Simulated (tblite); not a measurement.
Run report: C₈H₁₄OSi, geometry relaxation

- system: C₈H₁₄OSi
- method: GFN2-xTB geometry optimisation, gas phase (tblite 0.8.0)

It belongs to a series of runs on one base structure; here: H on C replaced by cPr.

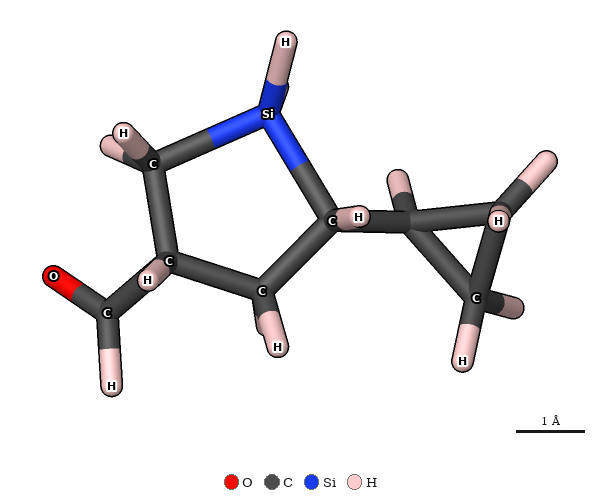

The structure as given in the input (stick view, seen on its broad side).

The input:
```
{"job": {"kind": "relax", "xc": "GFN2-xTB", "basis": "xTB"}, "charge": 0, "multiplicity": 1}
O      3.451500     0.433600    -1.582300
C      2.766500     1.050200    -0.789000
C      1.943400     0.371500     0.263700
C      2.096000    -1.068600     0.093500
Si     0.360700    -1.752700     0.154900
C     -0.485200    -0.120200     0.490300
C     -1.716900    -0.104500    -0.363700
C     -2.665200     1.052100    -0.359600
C     -2.989700    -0.149800     0.490300
C      0.562100     0.861200     0.131500
H      2.747800     2.127200    -0.785800
H      2.367300     0.711400     1.246400
H      2.600000    -1.418900    -0.812500
H      2.612400    -1.489400     1.001700
H      0.161300    -2.741800     1.185600
H      0.048200    -2.226700    -1.194900
H     -0.770600    -0.099900     1.564600
H     -1.680600    -0.782200    -1.250100
H     -2.375800     2.004500     0.078400
H     -3.312400     1.163500    -1.275900
H     -3.737900    -0.896100     0.161900
H     -2.831500     0.044400     1.572500
H      0.443800     1.735900     0.855800
H      0.393100     1.314900    -0.869900
```

The first line tells a small driver script what to run in tblite; the rest is the geometry in Å.

Hardware: 1 CPU thread, shared host.

Launched with:
```bash
OMP_NUM_THREADS=1 python <driver script> task.json out
```

Output:
```
step      E/eV     max force
  0    -815.66626    3.974
  1    -816.13169    2.355
  2    -816.22508    2.401
  3    -816.33463    0.824
  4    -816.41799    0.592
  5    -816.45190    0.557
  6    -816.48882    0.449
  7    -816.50717    0.322
  8    -816.52438    0.333
  9    -816.54105    0.285
 10    -816.55998    0.283
 11    -816.57454    0.273
 12    -816.58427    0.243
 13    -816.59192    0.205
 14    -816.59961    0.178
 15    -816.60698    0.184
 16    -816.61448    0.194
 17    -816.62325    0.216
 18    -816.63410    0.249
 19    -816.64590    0.218
 20    -816.65687    0.240
 21    -816.66693    0.226
 22    -816.67748    0.226
 23    -816.68864    0.213
 24    -816.69871    0.231
 25    -816.70686    0.187
 26    -816.71387    0.197
 27    -816.72046    0.162
 28    -816.72669    0.186
 29    -816.73258    0.207
 30    -816.73852    0.196
 31    -816.74470    0.186
 32    -816.75028    0.143
 33    -816.75436    0.135
 34    -816.75739    0.119
 35    -816.76017    0.148
 36    -816.76327    0.124
 37    -816.76646    0.129
 38    -816.76954    0.117
 39    -816.77132    0.103
 40    -816.77445    0.116
 41    -816.77730    0.127
 42    -816.78004    0.108
 43    -816.78206    0.081
 44    -816.78393    0.090
 45    -816.78597    0.091
 46    -816.78855    0.102
 47    -816.79170    0.107
 48    -816.79523    0.129
 49    -816.79893    0.144
 50    -816.80303    0.151
 51    -816.80790    0.146
 52    -816.81333    0.169
 53    -816.81822    0.136
 54    -816.82166    0.104
 55    -816.82384    0.092
 56    -816.82543    0.077
 57    -816.82683    0.097
 58    -816.82813    0.068
 59    -816.82970    0.087
 60    -816.83060    0.083
 61    -816.83204    0.066
 62    -816.83292    0.057
 63    -816.83363    0.059
 64    -816.83420    0.060
 65    -816.83480    0.054
 66    -816.83535    0.051
 67    -816.83591    0.049
 68    -816.83646    0.052
 69    -816.83702    0.042
 70    -816.83755    0.047
 71    -816.83809    0.057
 72    -816.83871    0.058
 73    -816.83935    0.049
 74    -816.83988    0.043
 75    -816.84027    0.038
 76    -816.84055    0.044
 77    -816.84078    0.029
 78    -816.84094    0.029
 79    -816.84104    0.028
 80    -816.84113    0.030
 81    -816.84125    0.033
 82    -816.84141    0.024
 83    -816.84158    0.029
 84    -816.84176    0.030
 85    -816.84199    0.035
 86    -816.84229    0.042
 87    -816.84262    0.032
 88    -816.84291    0.028
 89    -816.84314    0.032
 90    -816.84338    0.034
 91    -816.84368    0.040
 92    -816.84398    0.034
 93    -816.84421    0.030
 94    -816.84438    0.028
 95    -816.84457    0.031
 96    -816.84481    0.041
 97    -816.84506    0.037
 98    -816.84527    0.031
 99    -816.84543    0.029
100    -816.84559    0.033
101    -816.84578    0.037
102    -816.84596    0.034
103    -816.84610    0.028
104    -816.84622    0.026
105    -816.84632    0.028
106    -816.84641    0.033
107    -816.84649    0.028
108    -816.84659    0.030
109    -816.84672    0.031
110    -816.84685    0.026
111    -816.84696    0.019
112    -816.84704    0.018
113    -816.84710    0.018
114    -816.84714    0.013
115    -816.84717    0.010
116    -816.84719    0.010
```

Trajectory as extended XYZ (Å, eV, eV/Å), 4 of the 117 frames kept, from step=0 to step=116:
```
24
Properties=species:S:1:pos:R:3:forces:R:3 step=0 energy=-815.66626
O     3.4515    0.4336   -1.5823   -0.5470   0.9730   0.4190
C     2.7665    1.0502   -0.7890    1.3100  -1.2410  -0.7580
C     1.9434    0.3715    0.2637    2.2700   1.5620   0.4280
C     2.0960   -1.0686    0.0935    0.3260  -2.9500   1.5180
Si    0.3607   -1.7527    0.1549    0.0260  -1.1930  -0.4850
C    -0.4852   -0.1202    0.4903   -0.5650  -1.3270   0.1910
C    -1.7169   -0.1045   -0.3637   -1.0710  -0.4040   0.5900
C    -2.6652    1.0521   -0.3596   -1.0180  -0.1150  -1.3430
C    -2.9897   -0.1498    0.4903    0.3810   0.0200  -0.3380
C     0.5621    0.8612    0.1315   -1.3930   3.6620   0.6660
H     2.7478    2.1272   -0.7858   -0.1010   0.8090  -0.0750
H     2.3673    0.7114    1.2464   -0.2120  -0.2560  -0.5640
H     2.6000   -1.4189   -0.8125    0.2110   0.4600   0.3580
H     2.6124   -1.4894    1.0017    0.0670   0.2140  -1.0830
H     0.1613   -2.7418    1.1856   -0.1360  -0.3330   0.2390
H     0.0482   -2.2267   -1.1949   -0.1430  -0.2110   0.0180
H    -0.7706   -0.0999    1.5646    0.2590   0.4720  -0.6010
H    -1.6806   -0.7822   -1.2501   -0.2380   0.9150   0.7070
H    -2.3758    2.0045    0.0784   -0.1380  -0.3960   0.0350
H    -3.3124    1.1635   -1.2759    0.8530   0.0730   0.9570
H    -3.7379   -0.8961    0.1619    0.2740   0.9400   0.5820
H    -2.8315    0.0444    1.5725   -0.4510  -0.6750  -0.9030
H     0.4438    1.7359    0.8558    0.1200  -0.4770  -0.8910
H     0.3931    1.3149   -0.8699   -0.0850  -0.5210   0.3340
24
Properties=species:S:1:pos:R:3:forces:R:3 step=39 energy=-816.77132
O     3.5059    0.6781   -1.5693    0.0020   0.0510   0.0270
C     2.8310    1.1612   -0.7038    0.0350  -0.0150   0.0750
C     1.9421    0.4033    0.2452    0.0530   0.0010   0.0020
C     2.1586   -1.1106    0.1703    0.0040  -0.0180  -0.0250
Si    0.4376   -1.9233    0.2459    0.0000   0.0350   0.0060
C    -0.4836   -0.2581    0.4409   -0.0290   0.0820  -0.0560
C    -1.7993   -0.1203   -0.2823   -0.0690   0.0180  -0.0410
C    -2.5846    1.1513   -0.1250    0.0260   0.0400  -0.0480
C    -3.1210   -0.1353    0.4195   -0.0100   0.0120   0.0340
C     0.5010    0.7508   -0.1664    0.0280   0.0740  -0.0050
H     2.7703    2.2633   -0.5763    0.0170  -0.0410   0.0020
H     2.1124    0.7662    1.2638   -0.0010   0.0200  -0.0210
H     2.6594   -1.3335   -0.7722    0.0150  -0.0440  -0.0060
H     2.8319   -1.4333    0.9641   -0.0260  -0.0190  -0.0460
H     0.2712   -2.8292    1.3813   -0.0330  -0.0070   0.0190
H     0.0670   -2.5677   -1.0182    0.0060  -0.0220   0.0470
H    -0.6385   -0.0084    1.4951    0.0500  -0.0240  -0.0030
H    -1.7864   -0.5487   -1.2772   -0.0100   0.0140  -0.0420
H    -2.2296    1.8845    0.5823    0.0260   0.0100   0.0270
H    -3.0386    1.5906   -0.9987   -0.0910  -0.0120  -0.0160
H    -3.9707   -0.5792   -0.0753    0.0220  -0.0800  -0.0070
H    -3.1324   -0.2556    1.4905    0.0090  -0.0400   0.0650
H     0.2584    1.7730    0.1307   -0.0120   0.0080  -0.0130
H     0.4260    0.7008   -1.2571   -0.0130  -0.0440   0.0270
24
Properties=species:S:1:pos:R:3:forces:R:3 step=77 energy=-816.84078
O     3.7963    0.6992   -1.3119   -0.0030  -0.0060  -0.0010
C     3.0072    1.1575   -0.5344    0.0020   0.0040   0.0010
C     1.9464    0.3910    0.2027   -0.0040   0.0030  -0.0060
C     2.1077   -1.1261    0.0772   -0.0120   0.0020  -0.0010
Si    0.3586   -1.8481    0.2911   -0.0110  -0.0060   0.0020
C    -0.4764   -0.1239    0.3163    0.0170  -0.0050   0.0100
C    -1.8251   -0.0352   -0.3485    0.0140   0.0190  -0.0010
C    -2.7359    1.1168   -0.0410   -0.0240  -0.0080   0.0150
C    -3.0650   -0.2581    0.4614   -0.0120   0.0260  -0.0030
C     0.5652    0.7791   -0.3555    0.0100  -0.0010  -0.0100
H     2.9928    2.2465   -0.3187   -0.0220   0.0060  -0.0050
H     1.9796    0.6950    1.2550    0.0060  -0.0080   0.0000
H     2.5140   -1.3477   -0.9104    0.0040  -0.0130   0.0080
H     2.8322   -1.4941    0.8015    0.0070   0.0000  -0.0150
H     0.1681   -2.5810    1.5444   -0.0020   0.0000  -0.0010
H    -0.0710   -2.6483   -0.8580    0.0010   0.0010   0.0230
H    -0.5904    0.2129    1.3520    0.0000  -0.0060   0.0090
H    -1.8395   -0.4020   -1.3681    0.0190  -0.0010  -0.0040
H    -2.4017    1.8520    0.6763   -0.0110  -0.0130  -0.0050
H    -3.3384    1.5311   -0.8353    0.0090   0.0020   0.0050
H    -3.8932   -0.7851    0.0124    0.0130   0.0020   0.0040
H    -2.9515   -0.4506    1.5182   -0.0010  -0.0100  -0.0240
H     0.3526    1.8366   -0.1855   -0.0020   0.0030   0.0020
H     0.5557    0.6022   -1.4337    0.0030   0.0100  -0.0020
24
Properties=species:S:1:pos:R:3:forces:R:3 step=116 energy=-816.84719
O     3.8834    0.6591   -1.2485   -0.0040   0.0000  -0.0020
C     3.0313    1.1369   -0.5540   -0.0030  -0.0020   0.0000
C     1.9646    0.3810    0.1845    0.0020  -0.0030  -0.0010
C     2.0898   -1.1376    0.0399    0.0010   0.0000   0.0040
Si    0.3404   -1.8193    0.3568    0.0060   0.0020   0.0020
C    -0.4715   -0.0824    0.3387   -0.0050   0.0020   0.0020
C    -1.8052    0.0054   -0.3568   -0.0050  -0.0010  -0.0020
C    -2.7681    1.1021   -0.0091    0.0020   0.0030  -0.0020
C    -3.0619   -0.3118    0.3941    0.0030  -0.0030  -0.0030
C     0.5813    0.8069   -0.3341   -0.0010   0.0000   0.0020
H     2.9547    2.2373   -0.4237    0.0040  -0.0030   0.0040
H     2.0298    0.6663    1.2414    0.0060   0.0030  -0.0070
H     2.4305   -1.3646   -0.9713   -0.0050   0.0050   0.0060
H     2.8511   -1.5247    0.7143   -0.0020   0.0000  -0.0020
H     0.1940   -2.4827    1.6548   -0.0010   0.0020  -0.0020
H    -0.1479   -2.6766   -0.7236   -0.0030  -0.0040  -0.0030
H    -0.6037    0.2677    1.3677    0.0030   0.0000   0.0040
H    -1.7731   -0.2989   -1.3967    0.0010   0.0020  -0.0020
H    -2.4844    1.8005    0.7639   -0.0020   0.0010   0.0070
H    -3.3594    1.5463   -0.7953    0.0000   0.0020  -0.0050
H    -3.8532   -0.8376   -0.1176   -0.0010  -0.0040   0.0020
H    -2.9759   -0.5712    1.4385    0.0040   0.0000  -0.0020
H     0.3954    1.8657   -0.1412   -0.0010  -0.0010   0.0010
H     0.5465    0.6521   -1.4153    0.0000  -0.0030  -0.0010
```

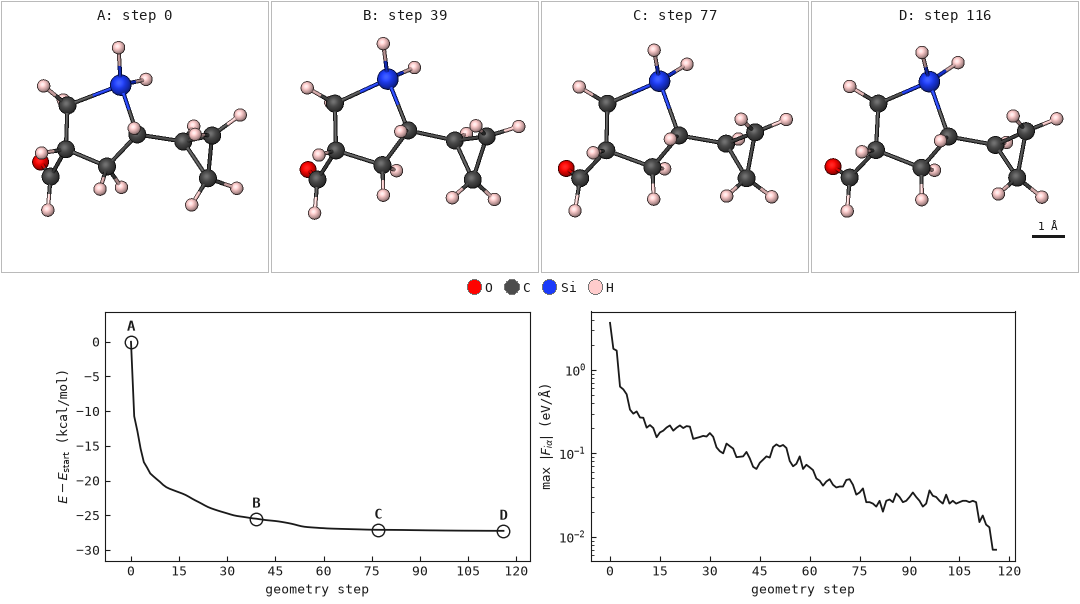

Frames of the relaxation (ball-and-stick view, seen at a tilt) above the curves, on which the letters mark them (steps are counted from 0).

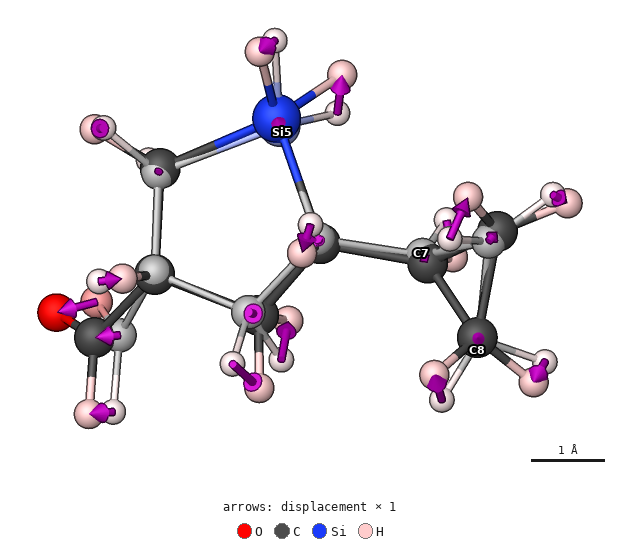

Start (faint) and end (solid) with the displacements as pink arrows, at true length (ball-and-stick view, seen at a tilt). The two geometries are laid on each other by the best rigid fit. After 116 geometry steps the energy has fallen by 27.2 kcal/mol. The largest force component goes from 3.7 to 0.007 eV/Å. H23 moves most after the best rigid fit: 1.00 Å. Largest moves by element: H 1.00 Å, O 0.61 Å, C 0.46 Å, Si 0.21 Å. Distances before and after: C3–C4 1.458 → 1.531 Å, C3–C10 1.471 → 1.537 Å, C6–C10 1.479 → 1.534 Å, C10–H23 1.142 → 1.092 Å. Among the angles that change: Si5–C6–C7 106.2° → 115.6°, Si5–C4–H14 105.2° → 114.3°, C3–C4–H13 117.5° → 108.6°. (Atoms are counted from 1 in the order of the input.)

Key numbers:

| quantity | value |
| --- | --- |
| outcome | converged |
| total energy | −816.8472 eV |
| wall time | 0.96 s |
| peak memory | 0.18 GiB |

Hardware: one thread of Arm Neoverse V2. The machine was shared with other jobs.
